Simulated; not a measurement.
**Geometry relaxation of YbSi2 (part 1 of 3)**

The run: geometry relaxation of YbSi2 (slab, 9 atoms in the cell). Method and program: DFT PBEsol, scalar-relativistic, plane waves, PAW, no spin polarisation.

The input holds or restrains some coordinates. Forces given for the steps count only the free coordinates. It belongs to a series of runs on one base structure; here: clean slab, lower half held. Figures and captions count atoms from 1; the log counts them from 0 in places.

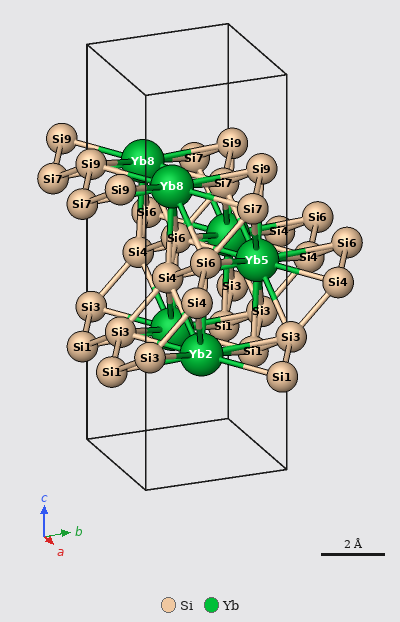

*The input geometry (ball-and-stick view of the 2 × 1 repeat of the cell, with the vacuum cut short, seen slightly off an axis; bonded neighbours outside the cell are drawn too; atoms are numbered from 1 in the order of the input). An atom can appear more than once, as a periodic image.*

### Input file
```yaml
crystal:
  lattice:
    - [4.0029383292, 0.0, 0.0]
    - [-2.0014691646, 5.1530976334, 0.0]
    - [0.0, 0.0, 22.9848329924]
  atoms:
    - { symbol: Si, position: [0.4385693388, 0.8771386777, 0.3698090825] }
    - { symbol: Yb, position: [0.7262832066, 0.4525664132, 0.388407785] }
    - { symbol: Si, position: [0.0139970744, 0.0279941487, 0.4070064875] }
    - { symbol: Si, position: [0.1648525454, 0.3297050908, 0.4814012975] }
    - { symbol: Yb, position: [0.4525664132, 0.9051328264, 0.5] }
    - { symbol: Si, position: [0.740280281, 0.4805605619, 0.5185987025] }
    - { symbol: Si, position: [0.891135752, 0.782271504, 0.5929935125] }
    - { symbol: Yb, position: [0.1788496198, 0.3576992396, 0.611592215] }
    - { symbol: Si, position: [0.4665634875, 0.9331269751, 0.6301909175] }
basis:
  ecutwfc: 420
kpoints:
  mp_grid: { grid: [8, 6, 1] }
hamiltonian:
  xc: pbesol
scf:
  occupations: { method: gaussian, width: 0.1 }
output:
  forces: true
  eigenvalues: true
  write_density: true
  write_potential: true
  elf: true
  volumetric_format: npy
relax:
  adjacent_minimum: "off"
  f_tol: 0.03
  max_steps: 70
  constraints: [{ sites: [0, 1, 2, 3] }]
efield:
  axis: 3
  dipole_correction: true
  ramp_width: 0.04
```

Run on 4 threads of Arm Neoverse V1, 24 GiB of memory available, shared host.

Launch command:
```bash
dft run input.yaml --threads 4 --pin off --max-ram 10240MiB --backend cpu --events-out ev --progress --plain --runs-dir out
```

### What the program printed
```
Warning: crystal.symmetry: narrowed to the stabiliser of the k-point mesh — unitary ops 2 → 1; excluded 1 operation that carries a point of the 8×6×1 mesh (shift [0, 0, 0]) off the mesh (the run samples exactly the mesh kpoints.mp_grid names, as under crystal.symmetry.detect: false, and its converged state has the mesh's symmetry, not the crystal's; ε∞, the Born charges and the force constants of a linear response (`dielectric:` by the response, `phonons.method: dfpt`) are averaged over those of the crystal's operations that the state keeps within a tolerance, where `mesh_tensors`, `unaveraged_element` or `gamma_mean_max_change_ev_ang2` stands beside them; a row that `dielectric.field_direction` solves alone is averaged likewise, with nothing beside; a Γ-centred mesh of equal divisions is mapped onto itself by every operation and keeps the whole group, as does a half-shifted one under kpoints.further_shifts: images)
Engine: dft, aarch64-unknown-linux-gnu
Pseudopotentials: kind: paw
Pseudopotential: Si, paw, valence charge 4, recommended cutoff 420 eV (normal), Si.paw
Pseudopotential: Yb, paw, valence charge 24, recommended cutoff 420 eV (normal), Yb.paw
Functional definition: PBEsol
  exchange = pbesol_x
  correlation = pbesol_c
Crystal: 9 atoms, lattice volume = 474.120 Å³
Basis set: ecut = 420 eV, 9303 PW (Γ), exchange–correlation on 54×80×320 points (8 copies of the dense FFT grid, shifted against one another)
Bands: 58, of which v1, the nominal top of the filled ones, is band 48 counted from 1 (47 counted from 0)
Symmetry: 1 space group operations
k-points: 26 of 48 (time reversal used)
Non-local potential: Si, projectors of the file, l = 0: 2, l = 1: 2, l = 2: 2
Non-local potential: Yb, projectors of the file, l = 0: 3, l = 1: 2, l = 2: 2, l = 3: 3
PAW form: soft (Blöchl's): semilocal exchange-correlation on the pseudo side does not see the compensation charge
PAW frozen core: Si, regenerated for the run's functional, and the local potential with it (the file was generated under x = pbe(κ = 0.804, μ = 0.2195149727645171), c = pbe(β = 0.06672455060314922))
PAW frozen core: Yb, regenerated for the run's functional, and the local potential with it (the file was generated under x = pbe(κ = 0.804, μ = 0.2195149727645171), c = pbe(β = 0.06672455060314922))
PAW one-centre angular grid: Si, 110 points (default); XC on 64 Gauss nodes
PAW one-centre angular grid: Yb, 590 points (default); XC on 64 Gauss nodes
Initial density: superposition of atomic densities (neutral atoms: chi_scale 0, normalization atom), corrected by the library's trained network
Initial wavefunctions: pseudopotential atomic-orbital guess
Functional: x = pbesol(κ = 0.804, μ = 0.12345679012345678), c = pbesol(β = 0.046)
SCF iter   1: F=—  HF=-44761.146159 eV  |F-HF|=—  |Δ(HF+E_count)|=         —  Δρ=9.28e-3  dr2=6.24e-1  ethr=1.77e-3  p=-0.000 e·Å  D=-5.34e-12 V/Å  ΔV_dip=0.00 eV  dr2_dipole=1.59e-8  V_vac-E_F(+/−)=4.04/4.04 eV  ⟨swp⟩=10.3  Hψ=8235  notcnv=0
efield: sawtooth ramp at fractional position 0.9800 (placed from the atoms, in the widest stretch of the axis that holds none; the zero of the levels goes with the place), width 0.0400; the density the first Hamiltonian is built on has a dipole p = -0.000 e·Å; the dipole correction subtracts the counter field D = -5.34e-12 V/Å, which shifts the + side's vacuum level by +0.00 eV against the − side's; the planar-averaged density in the ramp window peaks in size at 1.4e-6 e/Å³
preconditioner: auto → LDOS  [metal: Δε(μ)=0.014 eV  Ē_g=8.763 eV  σ=0.100 eV  W_gap=0.08  n_scr=76 (ndim 8)  ℏωp=16.2 eV  f_vac=0.589  D(μ)=5.20/eV (n_scr^D=20)  β→1.0]
SCF iter   2: F=—  HF=-44762.171911 eV  |F-HF|=—  |Δ(HF+E_count)|=    1.03e0  Δρ=1.17e-1  dr2=7.35e1  ethr=6.50e-4  p=0.000 e·Å  D=1.85e-5 V/Å  ΔV_dip=-0.00 eV  dr2_dipole=9.12e-7  V_vac-E_F(+/−)=3.35/3.35 eV  ⟨swp⟩=3.7  Hψ=3345  notcnv=0  defer=74  recentre
SCF iter   3: F=—  HF=-44761.128733 eV  |F-HF|=—  |Δ(HF+E_count)|=    1.04e0  Δρ=6.88e-3  dr2=3.89e-1  ethr=6.50e-4  p=0.000 e·Å  D=2.98e-6 V/Å  ΔV_dip=-0.00 eV  dr2_dipole=9.93e-9  V_vac-E_F(+/−)=4.01/4.01 eV  ⟨swp⟩=3.3  Hψ=3284  notcnv=0  defer=43
SCF iter   4: F=—  HF=-44761.113920 eV  |F-HF|=—  |Δ(HF+E_count)|=   1.48e-2  Δρ=6.56e-3  dr2=2.57e-1  ethr=4.05e-4  p=0.000 e·Å  D=3.25e-6 V/Å  ΔV_dip=-0.00 eV  dr2_dipole=2.31e-8  V_vac-E_F(+/−)=3.97/3.97 eV  ⟨swp⟩=1.0  Hψ=1742  notcnv=0  defer=55
SCF iter   5: F=—  HF=-44761.094575 eV  |F-HF|=—  |Δ(HF+E_count)|=   1.93e-2  Δρ=3.60e-3  dr2=7.27e-2  ethr=2.68e-4  p=0.000 e·Å  D=4.85e-6 V/Å  ΔV_dip=-0.00 eV  dr2_dipole=6.59e-8  V_vac-E_F(+/−)=3.91/3.91 eV  ⟨swp⟩=1.5  Hψ=1451  notcnv=0  defer=55
SCF iter   6: F=—  HF=-44761.092996 eV  |F-HF|=—  |Δ(HF+E_count)|=   1.58e-3  Δρ=2.56e-3  dr2=3.23e-2  ethr=7.57e-5  p=-0.000 e·Å  D=-1.88e-6 V/Å  ΔV_dip=0.00 eV  dr2_dipole=1.20e-11  V_vac-E_F(+/−)=3.91/3.91 eV  ⟨swp⟩=1.0  Hψ=1434  notcnv=0  defer=55
SCF iter   7: F=—  HF=-44761.091432 eV  |F-HF|=—  |Δ(HF+E_count)|=   1.56e-3  Δρ=1.97e-3  dr2=2.22e-2  ethr=3.37e-5  p=-0.000 e·Å  D=-8.62e-7 V/Å  ΔV_dip=0.00 eV  dr2_dipole=1.33e-8  V_vac-E_F(+/−)=3.89/3.89 eV  ⟨swp⟩=1.5  Hψ=1619  notcnv=0  defer=55
SCF iter   8: F=—  HF=-44761.090783 eV  |F-HF|=—  |Δ(HF+E_count)|=   6.49e-4  Δρ=1.42e-3  dr2=1.22e-2  ethr=2.31e-5  p=-0.000 e·Å  D=-5.33e-7 V/Å  ΔV_dip=0.00 eV  dr2_dipole=1.54e-8  V_vac-E_F(+/−)=3.89/3.89 eV  ⟨swp⟩=1.0  Hψ=1538  notcnv=0  defer=62
SCF iter   9: F=—  HF=-44761.090354 eV  |F-HF|=—  |Δ(HF+E_count)|=   4.29e-4  Δρ=9.26e-4  dr2=5.61e-3  ethr=1.27e-5  p=0.000 e·Å  D=6.83e-8 V/Å  ΔV_dip=-0.00 eV  dr2_dipole=2.79e-10  V_vac-E_F(+/−)=3.89/3.89 eV  ⟨swp⟩=1.0  Hψ=1493  notcnv=0  defer=65
SCF iter  10: F=—  HF=-44761.090048 eV  |F-HF|=—  |Δ(HF+E_count)|=   3.06e-4  Δρ=1.44e-4  dr2=1.54e-4  ethr=5.84e-6  p=-0.000 e·Å  D=-5.37e-7 V/Å  ΔV_dip=0.00 eV  dr2_dipole=8.57e-10  V_vac-E_F(+/−)=3.89/3.89 eV  ⟨swp⟩=1.1  Hψ=1594  notcnv=0  defer=67
SCF iter  11: F=—  HF=-44761.090062 eV  |F-HF|=—  |Δ(HF+E_count)|=   1.46e-5  Δρ=9.51e-5  dr2=6.92e-5  ethr=1.60e-7  p=-0.000 e·Å  D=-5.98e-8 V/Å  ΔV_dip=0.00 eV  dr2_dipole=2.09e-9  V_vac-E_F(+/−)=3.89/3.89 eV  ⟨swp⟩=2.0  Hψ=2506  notcnv=0  defer=67
SCF iter  12: F=—  HF=-44761.090080 eV  |F-HF|=—  |Δ(HF+E_count)|=   1.72e-5  Δρ=1.48e-4  dr2=1.14e-4  ethr=7.20e-8  p=-0.000 e·Å  D=-4.29e-8 V/Å  ΔV_dip=0.00 eV  dr2_dipole=3.50e-9  V_vac-E_F(+/−)=3.89/3.89 eV  ⟨swp⟩=2.2  Hψ=2314  notcnv=0  defer=67
SCF iter  13: F=-44761.090064 eV  HF=-44761.090077 eV  |F-HF|=1.30e-5  |Δ(HF+E_count)|=   3.04e-6  Δρ=4.84e-5  dr2=1.31e-5  ethr=2.34e-8  p=0.000 e·Å  D=1.76e-7 V/Å  ΔV_dip=-0.00 eV  dr2_dipole=5.15e-9  V_vac-E_F(+/−)=3.89/3.89 eV  ⟨swp⟩=22.7  Hψ=17948  notcnv=0
SCF 1 converged in 13 iterations: F = -44761.090064 eV  dr2 = 1.31e-5
  Residual-converged pass: ⟨swp⟩=1.0  Hψ=1613  notcnv=0  max |occ|·‖R‖ = 7.0e-9 eV (tolerance 1.0e-8 eV)  dr2=1.31e-5  dr2_onsite=4.49e-6  max |Δocc| = 1.8e-11
  greatest PAW one-centre occupation: 0.997 electrons in one spin orbital (limit 2), on the Yb atom at site 4 (counted from 0), in its partial waves of l = 0
relax step   1: F+E_penalty+E_count = -44761.09006358 eV  Δ(F+E_penalty+E_count) = +0.000e0 eV  max|allowed force component| = 4.774e-1 eV/Å  Δτ_max = 0.0000 Å  (13 SCF iters, dr2 threshold 2.25e-5 eV, accepted)
Initial density: handed on by an earlier stage of this run
Initial wavefunctions: those handed on with the density
iter 1 solved again at ethr=2.81e-4 eV; its pass at ethr=3.10e-3 eV (dr2=2.70e-1 eV) is discarded
SCF iter   1: F=—  HF=-44761.201206 eV  |F-HF|=—  |Δ(HF+E_count)|=         —  Δρ=3.97e-3  dr2=3.12e-1  ethr=2.81e-4  p=0.000 e·Å  D=1.82e-7 V/Å  ΔV_dip=-0.00 eV  dr2_dipole=6.70e-2  V_vac-E_F(+/−)=3.90/3.90 eV  ⟨swp⟩=1.7  Hψ=6286  notcnv=0  defer=77
efield: sawtooth ramp at fractional position 0.9800 (handed on by an earlier solve), width 0.0400; the density the first Hamiltonian is built on has a dipole p = 0.000 e·Å; the dipole correction subtracts the counter field D = 1.82e-7 V/Å, which shifts the + side's vacuum level by -0.00 eV against the − side's; the planar-averaged density in the ramp window peaks in size at 1.0e-7 e/Å³
eigensolver tolerance schedule calibrated: the retry pair's looser diagonalisation under-reported the residual by θ = 0.13 (0.13/decade); ethr = c·dr2/N_el runs at the constant in force after the calibration composes with the one it found (an armed cap, an earlier calibration), c = 6.0e-2
preconditioner: auto → LDOS  [metal: Δε(μ)=0.013 eV  Ē_g=8.633 eV  σ=0.100 eV  W_gap=0.07  n_scr=76 (ndim 8)  ℏωp=16.2 eV  f_vac=0.586  D(μ)=5.40/eV (n_scr^D=20)  β→1.0]
SCF iter   2: F=—  HF=-44761.214038 eV  |F-HF|=—  |Δ(HF+E_count)|=   1.28e-2  Δρ=1.07e-2  dr2=5.52e-1  ethr=1.97e-4  p=-0.032 e·Å  D=-1.23e-2 V/Å  ΔV_dip=0.28 eV  dr2_dipole=9.80e-3  V_vac-E_F(+/−)=4.19/3.91 eV  ⟨swp⟩=3.6  Hψ=3237  notcnv=0  defer=77  recentre
SCF iter   3: F=—  HF=-44761.175979 eV  |F-HF|=—  |Δ(HF+E_count)|=   3.81e-2  Δρ=4.75e-3  dr2=9.14e-2  ethr=1.97e-4  p=-0.017 e·Å  D=-6.37e-3 V/Å  ΔV_dip=0.15 eV  dr2_dipole=2.99e-4  V_vac-E_F(+/−)=4.05/3.90 eV  ⟨swp⟩=3.1  Hψ=2845  notcnv=0  defer=77
SCF iter   4: F=—  HF=-44761.168537 eV  |F-HF|=—  |Δ(HF+E_count)|=   7.44e-3  Δρ=2.14e-3  dr2=3.03e-2  ethr=5.76e-5  p=-0.022 e·Å  D=-8.53e-3 V/Å  ΔV_dip=0.20 eV  dr2_dipole=4.18e-3  V_vac-E_F(+/−)=4.10/3.90 eV  ⟨swp⟩=2.0  Hψ=2342  notcnv=0  defer=83
SCF iter   5: F=—  HF=-44761.167366 eV  |F-HF|=—  |Δ(HF+E_count)|=   1.17e-3  Δρ=1.37e-3  dr2=9.27e-3  ethr=1.91e-5  p=-0.023 e·Å  D=-8.84e-3 V/Å  ΔV_dip=0.20 eV  dr2_dipole=7.47e-6  V_vac-E_F(+/−)=4.09/3.89 eV  ⟨swp⟩=2.0  Hψ=2122  notcnv=0  defer=83
SCF iter   6: F=—  HF=-44761.166661 eV  |F-HF|=—  |Δ(HF+E_count)|=   7.05e-4  Δρ=5.41e-4  dr2=1.54e-3  ethr=5.84e-6  p=-0.024 e·Å  D=-9.11e-3 V/Å  ΔV_dip=0.21 eV  dr2_dipole=6.96e-6  V_vac-E_F(+/−)=4.10/3.89 eV  ⟨swp⟩=2.2  Hψ=2160  notcnv=0  defer=83
SCF iter   7: F=—  HF=-44761.166662 eV  |F-HF|=—  |Δ(HF+E_count)|=   1.20e-6  Δρ=3.06e-4  dr2=5.92e-4  ethr=9.68e-7  p=-0.024 e·Å  D=-9.16e-3 V/Å  ΔV_dip=0.21 eV  dr2_dipole=3.43e-5  V_vac-E_F(+/−)=4.10/3.89 eV  ⟨swp⟩=1.7  Hψ=1746  notcnv=0  defer=83
SCF iter   8: F=—  HF=-44761.166651 eV  |F-HF|=—  |Δ(HF+E_count)|=   1.14e-5  Δρ=1.62e-4  dr2=1.72e-4  ethr=3.73e-7  p=-0.024 e·Å  D=-9.16e-3 V/Å  ΔV_dip=0.21 eV  dr2_dipole=1.95e-6  V_vac-E_F(+/−)=4.10/3.89 eV  ⟨swp⟩=1.3  Hψ=1529  notcnv=0  defer=83
SCF iter   9: F=—  HF=-44761.166650 eV  |F-HF|=—  |Δ(HF+E_count)|=   3.95e-7  Δρ=7.07e-5  dr2=2.48e-5  ethr=1.08e-7  p=-0.024 e·Å  D=-9.16e-3 V/Å  ΔV_dip=0.21 eV  dr2_dipole=1.91e-7  V_vac-E_F(+/−)=4.10/3.89 eV  ⟨swp⟩=2.5  Hψ=2504  notcnv=0  defer=83
SCF iter  10: F=—  HF=-44761.166654 eV  |F-HF|=—  |Δ(HF+E_count)|=   3.21e-6  Δρ=4.98e-5  dr2=1.89e-5  ethr=8.98e-9  p=-0.024 e·Å  D=-9.17e-3 V/Å  ΔV_dip=0.21 eV  dr2_dipole=2.85e-6  V_vac-E_F(+/−)=4.10/3.89 eV  ⟨swp⟩=24.3  Hψ=19273  notcnv=0
SCF iter  11: F=-44761.166642 eV  HF=-44761.166654 eV  |F-HF|=1.29e-5  |Δ(HF+E_count)|=   9.57e-7  Δρ=3.64e-5  dr2=1.05e-5  ethr=8.98e-9  p=-0.024 e·Å  D=-9.17e-3 V/Å  ΔV_dip=0.21 eV  dr2_dipole=1.57e-6  V_vac-E_F(+/−)=4.10/3.89 eV  ⟨swp⟩=11.7  Hψ=14144  notcnv=0
SCF 2 converged in 11 iterations: F = -44761.166642 eV  dr2 = 1.05e-5
relax step   2: F+E_penalty+E_count = -44761.16664157 eV  Δ(F+E_penalty+E_count) = -7.658e-2 eV  max|allowed force component| = 2.696e-1 eV/Å  Δτ_max = 0.1915 Å  (11 SCF iters, dr2 threshold 1.42e-5 eV, accepted)
```

The PBEsol relaxation behind this (9 atoms in its input) took 3 min (wall time) on 4 threads of Arm Neoverse V1. The machine was shared, and the program was a development build.
